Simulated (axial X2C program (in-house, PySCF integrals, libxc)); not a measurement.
**Run report: ThTc, relativistic diatomic calculation**

- system: ThTc, single determinant with Ω = 5/2.
- method: PBE0, two-component X2C with atomic mean-field Coulomb and Gaunt terms, Th dyall-v2z, Tc dyall-v2z (cores contracted) (axial X2C program (in-house, PySCF integrals, libxc))

**Results in brief**

```
   quantity                                                                 value
    outcome                                                             converged
   hardware  1 thread of Arm Neoverse N1, 98 GiB of memory available, shared host
  wall time                                                                  85 s
peak memory                                                              0.72 GiB
```

**Notes**

To bear in mind: curve is not smooth near the minimum.

**The input**
```
{"zs": [90, 43], "q": 0, "bas": ["dyall-v2z", "dyall-v2z"], "levels": ["PBE0", "HF", "TPSSh", "r2SCAN0"], "cc": false, "r0": 3.03}
```

The line is the task of a batch: nuclear charges, charge, bases, the levels to run, a first guess of the distance and further settings. This report covers PBE0 with spin-orbit coupling. The log is that of the reference distance 2.189 Å.

Launched within a batch (the task file carries these settings):
```bash
python <driver script> task.json out
```

**The program's output**
```
two-component X2C + atomic mean field  PBE0
basis functions 265  fitting functions 1470  grid points 5797
iter        total energy     max residual
   1     -30762.814885437     3.65e+00
   2     -30762.888986138     1.11e-03
   3     -30762.888862573     1.74e-03
   4     -30762.888956118     1.90e-03
   5     -30762.889041531     4.80e-04
   6     -30762.889045666     8.51e-05
   7     -30762.889046020     2.00e-05
   8     -30762.889046079     1.64e-05
   9     -30762.889046144     1.46e-05
  10     -30762.889046194     8.07e-06
  11     -30762.889046204     3.32e-06
  12     -30762.889046207     1.29e-06
  13     -30762.889046208     8.08e-07
converged
one-electron -43708.38712177  Coulomb 12636.14775012  exact exchange -146.62828762  xc functional -449.29301066  nuclear repulsion 935.54856385  atomic mean-field constant -30.27694012
```

**The points of the curve**

```
R (Å)    E (hartree)  dipole (D; origin at the first atom, positive when the second is positive)  highest filled (eV)  lowest empty (eV)
1.904  −30762.811219                                                                        0.42                −3.98              −2.83
1.992  −30762.859285                                                                        0.37                −4.08              −2.46
2.058  −30762.878540                                                                        0.24                −4.17              −2.22
2.123  −30762.887519                                                                        0.05                −4.27              −2.02
2.189  −30762.889046                                                                       −0.18                −4.33              −1.91
2.266  −30762.884345                                                                       −0.51                −4.03              −1.95
2.342  −30762.876115                                                                       −1.05                −3.76              −1.97
2.441  −30762.865260                                                                       −1.42                −3.68              −1.93
2.561  −30762.851685                                                                       −1.64                −3.70              −1.92
2.736  −30762.832685                                                                       −1.83                −3.77              −1.92
2.977  −30762.809311                                                                       −1.89                −3.86              −1.96
3.284  −30762.782267                                                                       −1.63                −3.89              −2.01
```

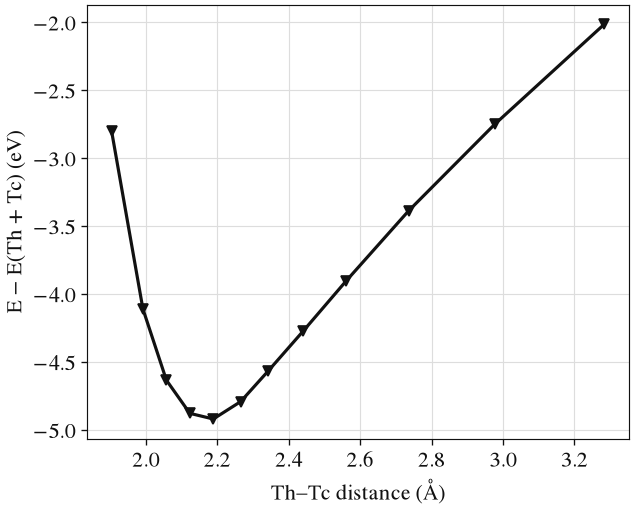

Fig. 1: Energy at 12 bond lengths, for one set of occupations held fixed; the line joins the points. The lowest point is at 2.19 Å; the points are too few or too rough near it for spectroscopic constants. The lowest point lies 4.92 eV below Th + Tc.

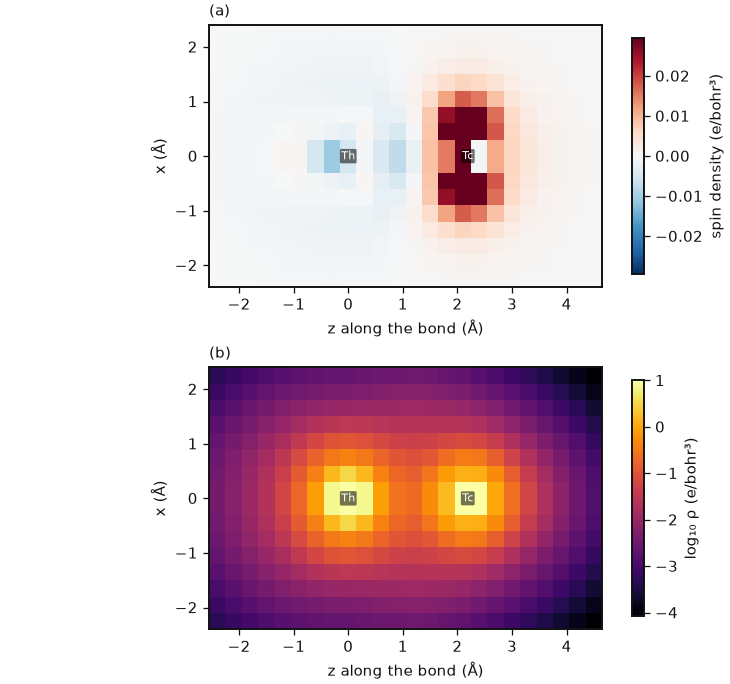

Fig. 2: (a) spin density; (b) electron density on a logarithmic scale, in a plane that holds the axis, at 2.19 Å, on points 0.3 Å apart (one half computed, the other mirrored); the structure near the nuclei is finer than these points.

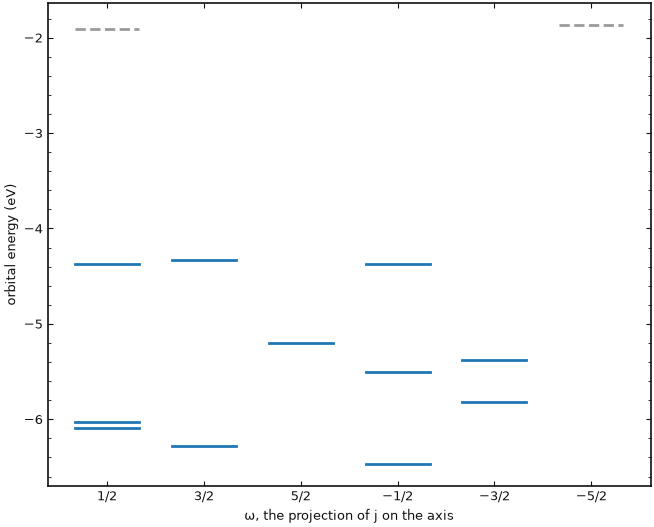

Fig. 3: Orbital energies near the frontier at 2.19 Å, filled (solid) and empty (dashed). The highest filled spinor (3/2; 67 % Tc d, 25 % Th d) lies at −4.33 eV, the lowest empty one (1/2; 38 % Th p, 30 % Tc p) at −1.91 eV.
